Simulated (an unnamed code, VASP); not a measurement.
# Cross-check of Si between VASP and the unnamed code

One calculation is typed for both programs; each brings its own data sets and cutoff. How far apart do they land? The start cell is built, not measured: As first built, before any earlier steps moved the atoms: ordered cell of the SiGe line on the Si structure. The cell is taken from a series of runs on this material, whose earlier steps may have relaxed or scaled it; both programs get it as it stands.

Program: the unnamed code. Level of theory: plane waves, with VASP 6.6.1 beside it; single point at LDA. Results are calculated unless marked as measured.

## 1. Starting point

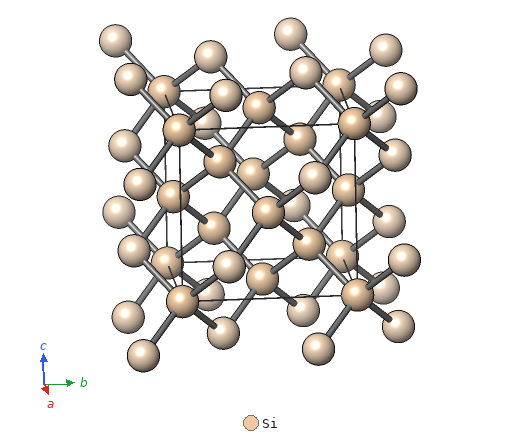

Start, viewed slightly off an axis; silicon light orange. Some periodic images of atoms are drawn too.

## 2. The unnamed code: single point, LDA

The unnamed code runs on its default PAW (the set named soft_2) files.

A single point gives forces, pressure and levels at one fixed geometry, so differences don't come from the geometry; what else differs is listed under the comparison.

input.yaml reads:

```yaml
crystal:
  lattice:
    - [5.37610314, 0.0, 0.0]
    - [0.0, 5.37610314, 0.0]
    - [0.0, 0.0, 5.37610314]
  atoms:
    - { symbol: Si, position: [0.5, 0.0, 0.5] }
    - { symbol: Si, position: [0.25, 0.25, 0.25] }
    - { symbol: Si, position: [0.5, 0.5, 0.0] }
    - { symbol: Si, position: [0.25, 0.75, 0.75] }
    - { symbol: Si, position: [0.0, 0.0, 0.0] }
    - { symbol: Si, position: [0.75, 0.25, 0.75] }
    - { symbol: Si, position: [0.0, 0.5, 0.5] }
    - { symbol: Si, position: [0.75, 0.75, 0.25] }
hamiltonian:
  xc: lda
  pseudopotentials: { kind: paw }
kpoints:
  mp_grid: { grid: [4, 4, 4] }
scf:
  occupations: { method: gaussian, width: 0.03 }
  n_extra_bands: 6
output:
  forces: true
  stress: true
  eigenvalues: true
  write_density: true
  write_potential: true
  elf: true
  volumetric_format: npy
```

Launch:

```bash
$ dft run input.yaml --threads 4 --pin off --max-ram 9216MiB --backend cpu --events-out ev --progress --plain --runs-dir out
```

Numbers of over 12 decimals in the logs are rounded to 6 here.

The log of the run:

```text
scf.n_extra_bands = 6 over 16 filled bands (N_el = 32.0): the run solves 22 bands
Engine: dft, x86_64-unknown-linux-gnu
Pseudopotentials: kind: paw
Pseudopotential: Si, paw, valence charge 4, recommended cutoff 420 eV (normal), Si.paw
Functional definition: SPW92
  exchange = slater_x
  correlation = pw_c
Crystal: 8 atoms, lattice volume = 155.383 Å³
Basis set: ecut = 420 eV, 2969 PW (Γ)
Bands: 22, of which v1, the nominal top of the filled ones, is band 16 counted from 1 (15 counted from 0)
Symmetry: 192 space group operations
Space group: Fd-3m (ITA 227), of the structure as read, at distance tolerance 5.4e-5 Å
k-points: 10 of 64
Non-local potential: Si, projectors of the file, l = 0: 2, l = 1: 2, l = 2: 2
PAW form: soft (Blöchl's): semilocal exchange-correlation on the pseudo side does not see the compensation charge
PAW frozen core: Si, regenerated for the run's functional, and the local potential with it (the file was generated under x = pbe(κ = 0.804, μ = 0.219515), c = pbe(β = 0.066725))
PAW one-centre angular grid: Si, 110 points (default); XC on 64 Gauss nodes
Initial density: superposition of atomic densities (neutral atoms: chi_scale 0, normalization atom), corrected by the library's trained network
Initial wavefunctions: pseudopotential atomic-orbital guess
Functional: x = slater, c = lda
SCF iter   1: F=—  HF=-4869.157100 eV  |F-HF|=—  |Δ(HF+E_count)|=         —  Δρ=4.09e-3  dr2=1.57e-2  ethr=1.77e-3  ⟨swp⟩=7.7  Hψ=1288  notcnv=0
preconditioner: auto → Resta (q_TF=auto, 2.097 Å⁻¹)  ε∞=5.8  [insulator: Δε(μ)=0.481 eV  Ē_g=7.653 eV  σ=0.030 eV  W_gap=1.00  n_scr=26 (ndim 8)  ℏωp=16.9 eV  f_vac=0.000  D(μ)=0.00/eV (n_scr^D=0)  ε∞_Penn≈5.8]
SCF iter   2: F=—  HF=-4869.154950 eV  |F-HF|=—  |Δ(HF+E_count)|=   2.15e-3  Δρ=2.29e-3  dr2=5.07e-3  ethr=4.90e-5  ⟨swp⟩=1.9  Hψ=362  notcnv=0
SCF iter   3: F=—  HF=-4869.153650 eV  |F-HF|=—  |Δ(HF+E_count)|=   1.30e-3  Δρ=1.22e-4  dr2=2.17e-5  ethr=1.58e-5  ⟨swp⟩=2.0  Hψ=364  notcnv=0
SCF iter   4: F=—  HF=-4869.153651 eV  |F-HF|=—  |Δ(HF+E_count)|=   6.98e-7  Δρ=2.16e-5  dr2=7.68e-7  ethr=6.79e-8  ⟨swp⟩=2.0  Hψ=364  notcnv=0
iter 5 did not close the SCF: its close was put off for the readings that it lacked (scf_convergence_deferred on its scf_iter line)
SCF iter   5: F=-4869.153651 eV  HF=-4869.153651 eV  |F-HF|=2.97e-8  |Δ(HF+E_count)|=   2.51e-7  Δρ=7.37e-6  dr2=6.94e-8  ethr=2.40e-9  ⟨swp⟩=2.0  Hψ=350  notcnv=0
SCF iter   6: F=-4869.153651 eV  HF=-4869.153651 eV  |F-HF|=4.18e-11  |Δ(HF+E_count)|=   3.31e-8  Δρ=3.08e-7  dr2=7.77e-11  ethr=2.17e-10  ⟨swp⟩=9.1  Hψ=1488  notcnv=0
SCF 1 converged in 6 iterations: F = -4869.153651 eV  dr2 = 7.77e-11
  greatest PAW one-centre occupation: 0.642 electrons in one spin orbital (limit 2), on the Si atom at site 7 (counted from 0), in its partial waves of l = 0
SCF converged after 6 iterations
Free energy (F): -4869.153651 eV
Harris-Foulkes:  -4869.153651 eV  (|F-HF|=4.18e-11)
Internal energy: -4869.153651 eV  (E = F + TS)
E sigma→0 (E₀):  -4869.153651 eV
Fermi energy:    6.608051 eV
--- Per-component energies (eV) ---
  E_band       = 38.830172
  E_kinetic    = 327.942008
  E_local      = -220.300227  (includes V_loc(G=0)·N_el)
  E_nonlocal   = 217.873218
  E_hartree    = 58.144039
  E_xc         = -440.346256
  E_vxc        = -379.440697  (∫ρ·V_xc dr)
  E_paw        = -3889.730480  (= ΣΔE_a)
  E_vpaw       = -23.532221  (= ΣTr[D̂ρ^β])
  E_aug_tail   = 0.000045  (compensation charges beyond the density's cutoff)
  E_ewald      = -923.410642
  E_core_change = 0.674646  (= ΣΔE_core)
  E_smearing   = -0.000000  (= −TS)
  E_closure    = 0.000000  (closes the sum)
  Σ components = -4869.153651   (vs F -4869.153651, Δ=0.00e0)
--- Forces (eV/Å), atoms counted from 1 ---
  atom   1  Si    -0.00000000     0.00000000    -0.00000000
  atom   2  Si     0.00000000     0.00000000    -0.00000000
  atom   3  Si     0.00000000    -0.00000000    -0.00000000
  atom   4  Si    -0.00000000     0.00000000    -0.00000000
  atom   5  Si    -0.00000000    -0.00000000     0.00000000
  atom   6  Si     0.00000000     0.00000000     0.00000000
  atom   7  Si    -0.00000000    -0.00000000    -0.00000000
  atom   8  Si    -0.00000000    -0.00000000     0.00000000
  max |Σ_I F_I| component: 1.62e-17 eV/Å
--- Stress (GPa, compression-positive) ---
        1.458862       0.000000       0.000000
       -0.000000       1.458862      -0.000000
        0.000000       0.000000       1.458862
  P = ⅓ Tr σ = 1.4589 GPa (14.589 kbar)
--- Band table (eV; the first three rows and the last of 10) ---
  k-point 0: bands = [... 12 lower, 3.4425, 6.3750, 6.3750, 6.3750, 6.9217, 6.9217, 6.9217, 6.9217, ... 2 higher]
  k-point 1: bands = [... 12 lower, 3.6935, 5.0497, 5.5377, 5.5377, 6.8425, 7.7590, 8.2349, 8.2349, ... 2 higher]
  k-point 2: bands = [... 12 lower, 4.4263, 4.4263, 4.4263, 4.4263, 7.3901, 7.3901, 9.4032, 9.4032, ... 2 higher]
  k-point 9: bands = [... 12 lower, 5.1527, 5.1527, 5.1527, 5.1527, 7.9025, 7.9025, 7.9025, 7.9025, ... 2 higher]
```

Run time: 0.52 s. Hardware: 4 threads of AMD EPYC 9R45 (Zen 5), shared host; peak memory 0.48 GiB.

In the SCF lines HF is the Harris–Foulkes energy and dr2 the Hartree energy of the density residual, in eV; the loop may stop once dr2 is under the threshold and the program's other checks hold. Hψ counts applications of the Hamiltonian.

The run ends at a pressure of 1.46 GPa.

## 3. VASP: single point, LDA

The same cell, functional (in two slightly different forms), mesh and smearing now go to VASP, with its own data sets and cutoff.

Lines of VASP's logs that name or quote its potential files are left out.

INCAR reads:

```
SYSTEM = Si
PREC = Accurate
ENCUT = 400
EDIFF = 1E-06
NELM = 100
ISMEAR = 0
SIGMA = 0.03
LREAL = .FALSE.
ALGO = Normal
GGA = PW92
NBANDS = 24
LORBIT = 11
LWAVE = .FALSE.
LCHARG = .FALSE.
KPAR = 2
ISIF = 2
```

POSCAR reads:

```
Si
1.0
    5.3761031400      0.0000000000      0.0000000000
    0.0000000000      5.3761031400      0.0000000000
    0.0000000000      0.0000000000      5.3761031400
Si
8
Direct
    0.5000000000      0.0000000000      0.5000000000
    0.2500000000      0.2500000000      0.2500000000
    0.5000000000      0.5000000000      0.0000000000
    0.2500000000      0.7500000000      0.7500000000
    0.0000000000      0.0000000000      0.0000000000
    0.7500000000      0.2500000000      0.7500000000
    0.0000000000      0.5000000000      0.5000000000
    0.7500000000      0.7500000000      0.2500000000
```

KPOINTS reads:

```
Automatic mesh
0
Gamma
4 4 4
0 0 0
```

Potentials, in the order of the species: Si (LDA family, release 64).

Launch:

```bash
$ mpirun -np 2 vasp_std
```

The log of the run:

```text
[banner, memory and clock lines left out]
running    2 mpi-ranks, on    1 nodes
 distrk:  each k-point on    1 cores,    2 groups
 distr:  one band on    1 cores,    1 groups

 POSCAR found type information on POSCAR Si
 POSCAR found :  1 types and       8 ions
|                                                                             |
|               ----> ADVICE to this user running VASP <----                  |
|                                                                             |
|     You enforced a specific xc type in the INCAR file but a different       |
|     [... a line on the potential file left out ...]
|     I HOPE YOU KNOW WHAT YOU ARE DOING!                                     |
|                                                                             |

 LDA part: xc-table for (Slater(with rela. corr.)+PW92), standard interpolation
 POSCAR, INCAR and KPOINTS ok, starting setup
 FFT: planning ... GRIDC
 FFT: planning ... GRID_SOFT
 FFT: planning ... GRID
 WAVECAR not read
 entering main loop
       N       E                     dE             d eps       ncg     rms          rms(c)
DAV:   1     0.508283460922E+02    0.50828E+02   -0.10212E+04   480   0.877E+02
DAV:   2    -0.447826898439E+02   -0.95611E+02   -0.89260E+02   664   0.140E+02
DAV:   3    -0.486964369659E+02   -0.39137E+01   -0.38839E+01   624   0.276E+01
DAV:   4    -0.487563570155E+02   -0.59920E-01   -0.59840E-01   616   0.451E+00
DAV:   5    -0.487577412087E+02   -0.13842E-02   -0.13838E-02   632   0.593E-01    0.104E+01
DAV:   6    -0.479731058426E+02    0.78464E+00   -0.40770E-01   544   0.248E+00    0.628E+00
DAV:   7    -0.476232628712E+02    0.34984E+00   -0.78014E-01   528   0.346E+00    0.487E-01
DAV:   8    -0.476236568132E+02   -0.39394E-03   -0.50918E-02   576   0.105E+00    0.125E-01
DAV:   9    -0.476233770025E+02    0.27981E-03   -0.15312E-03   576   0.182E-01    0.115E-01
DAV:  10    -0.476234400532E+02   -0.63051E-04   -0.11016E-04   616   0.534E-02    0.113E-01
DAV:  11    -0.476234362771E+02    0.37761E-05   -0.88855E-06   568   0.148E-02    0.169E-03
DAV:  12    -0.476234362901E+02   -0.12986E-07   -0.11108E-07   392   0.178E-03
   1 F= -.47623436E+02 E0= -.47623436E+02  d E =-.102515E-18
```

From OUTCAR (step 3):

```text
ion  position               nearest neighbor table
   1  0.500  0.000  0.500-   2 2.33   4 2.33   6 2.33   8 2.33
   2  0.250  0.250  0.250-   1 2.33   3 2.33   5 2.33   7 2.33
   3  0.500  0.500  0.000-   2 2.33   4 2.33   6 2.33   8 2.33
   4  0.250  0.750  0.750-   1 2.33   3 2.33   5 2.33   7 2.33
   5  0.000  0.000  0.000-   2 2.33   4 2.33   6 2.33   8 2.33
   6  0.750  0.250  0.750-   1 2.33   3 2.33   5 2.33   7 2.33
   7  0.000  0.500  0.500-   2 2.33   4 2.33   6 2.33   8 2.33
   8  0.750  0.750  0.250-   1 2.33   3 2.33   5 2.33   7 2.33

  LATTYP: Found a simple cubic cell.
 ALAT       =     5.3761031400

 Subroutine GETGRP returns: Found 48 space group operations
 (whereof 24 operations were pure point group operations)

The static configuration has the point symmetry T_d .
 The point group associated with its full space group is O_h .

 Found     10 irreducible k-points:

   k-points           NKPTS =     10   k-points in BZ     NKDIM =     10   number of bands    NBANDS=     24

   dimension x,y,z NGX =    36 NGY =   36 NGZ =   36
   dimension x,y,z NGXF=    72 NGYF=   72 NGZF=   72

   ENCUT  =  400.0 eV  29.40 Ry    5.42 a.u.   8.77  8.77  8.77*2*pi/ulx,y,z

   NELECT =      32.0000    total number of electrons

 k-points in reciprocal lattice and weights: Automatic mesh
   0.00000000  0.00000000  0.00000000       0.016
   0.25000000  0.00000000  0.00000000       0.094
   0.50000000  0.00000000  0.00000000       0.047
   0.25000000  0.25000000  0.00000000       0.188
   0.50000000  0.25000000  0.00000000       0.188
   0.50000000  0.50000000  0.00000000       0.047
   0.25000000  0.25000000  0.25000000       0.125
   0.50000000  0.25000000  0.25000000       0.188
   0.50000000  0.50000000  0.25000000       0.094
   0.50000000  0.50000000  0.50000000       0.016

 average (electrostatic) potential at core
       1 -84.5519       2 -84.5519       3 -84.5519       4 -84.5519       5 -84.5519
       6 -84.5519       7 -84.5519       8 -84.5519

 E-fermi :   6.2726

 k-point     1 :       0.0000    0.0000    0.0000
  band No.  band energies     occupation
    ...
     12       3.1587      2.00000
     13       3.1587      2.00000
     14       6.0911      2.00000
     15       6.0911      2.00000
     16       6.0911      2.00000
     17       6.6379      0.00000
     18       6.6379      0.00000
     19       6.6379      0.00000
     20       6.6379      0.00000
     21       6.6379      0.00000
    ...

 k-point     2 :       0.2500    0.0000    0.0000
  band No.  band energies     occupation
    ...
     12       3.4097      2.00000
     13       3.4097      2.00000
     14       4.7717      2.00000
     15       5.2539      2.00000
     16       5.2539      2.00000
     17       6.5594      0.00000
     18       7.4749      0.00000
     19       7.9513      0.00000
     20       7.9513      0.00000
     21       7.9513      0.00000
    ...

 k-point     3 :       0.5000    0.0000    0.0000
  band No.  band energies     occupation
    ...
     12       2.5712      2.00000
     13       4.1425      2.00000
     14       4.1425      2.00000
     15       4.1425      2.00000
     16       4.1425      2.00000
     17       7.1073      0.00000
     18       7.1073      0.00000
     19       9.1198      0.00000
     20       9.1198      0.00000
     21      10.2712      0.00000
    ...

  Total        1.4096819      1.4096819      1.4096819     -0.0000000     -0.0000000      0.0000000
  in kB       14.5354648     14.5354648     14.5354648     -0.0000000     -0.0000000      0.0000000
  external PRESSURE =      14.5354648 kB  Pullay stress =       0.0000000 kB

  energy-cutoff  :      400.00
  volume of cell :      155.38
      direct lattice vectors                 reciprocal lattice vectors
     5.376103140  0.000000000  0.000000000     0.186008336  0.000000000  0.000000000
     0.000000000  5.376103140  0.000000000     0.000000000  0.186008336  0.000000000
     0.000000000  0.000000000  5.376103140     0.000000000  0.000000000  0.186008336

 POSITION                                       TOTAL-FORCE (eV/Angst)
 -----------------------------------------------------------------------------------
      2.68805      0.00000      2.68805        -0.000000     -0.000000     -0.000000
      1.34403      1.34403      1.34403         0.000000      0.000000      0.000000
      2.68805      2.68805      0.00000         0.000000      0.000000     -0.000000
      1.34403      4.03208      4.03208        -0.000000      0.000000      0.000000
      0.00000      0.00000      0.00000        -0.000000     -0.000000     -0.000000
      4.03208      1.34403      4.03208         0.000000     -0.000000      0.000000
      0.00000      2.68805      2.68805         0.000000     -0.000000     -0.000000
      4.03208      4.03208      1.34403        -0.000000      0.000000      0.000000
 -----------------------------------------------------------------------------------
    total drift:                               -0.000000      0.000000      0.000000

  FREE ENERGIE OF THE ION-ELECTRON SYSTEM (eV)
  ---------------------------------------------------
  free  energy   TOTEN  =       -47.6234362901 eV

  energy  without entropy=      -47.6234362901  energy(sigma->0) =      -47.62343629

 total charge
# of ion       s       p       d       tot
------------------------------------------
    1        0.758   0.969   0.000   1.727
    2        0.758   0.969   0.000   1.727
    3        0.758   0.969   0.000   1.727
    4        0.758   0.969   0.000   1.727
    5        0.758   0.969   0.000   1.727
    6        0.758   0.969   0.000   1.727
    7        0.758   0.969   0.000   1.727
    8        0.758   0.969   0.000   1.727
--------------------------------------------------
tot          6.067   7.749   0.000  13.816

[... 3 further parts left out ...]
```

The run ends at a pressure of 1.45 GPa.

## 4. Differences

Known differences besides the PAW data sets themselves: the cutoff is 420 eV in the unnamed code and 400 eV in VASP; the unnamed code makes its cores anew for this functional, VASP keeps those of its LDA data sets. Total energies have different zeros and are not compared.

Both answers:

| quantity | unnamed code | VASP | difference |
| --- | --- | --- | --- |
| pressure (GPa) | 1.46 | 1.45 | +0.01 |
| gap on the k mesh (eV) | 0.468 | 0.468 | -0.001 |

The unnamed code's pressure holds a Pulay correction of 0.05 GPa; VASP's holds none.

## 5. Further runs

How far does this hang on the set-up? Further runs change one program's set-up at a time, as the table lists.

| run | difference in gap on the k mesh (eV) |
| --- | --- |
| as above | -7.8e-4 |
| VASP with the data sets Si_GW, a cutoff of 520 eV and GGA = CA, the Perdew-Zunger form of LDA | -0.0018 |

## 6. Summary of results

```json
{
 "difference in gap on the k mesh (single point, LDA)": "-7.8e-4 eV"
}
```

What this shows: The difference in gap on the k mesh is -7.8e-4 eV (single point, LDA), within the 0.08 eV picked in this series as the mark of a large difference. For single point, LDA: no further run halves the difference in gap on the k mesh (one raises it to -0.0018 eV). How closely two codes agree says nothing of how well the functional describes the real material.

[Lines on the potential files, build, host, timing and source positions are cut from VASP's logs without a mark.]

[Logs are printed without paths, hosts, clocks, repeated set-up lines and the standing remarks that a program may print on its own settings, such as how far it seeks lower states.]

[Hosts, paths, dates, database ids (printed as entryN), source tags and the programs' standing remarks are cut or masked in the printed files.]
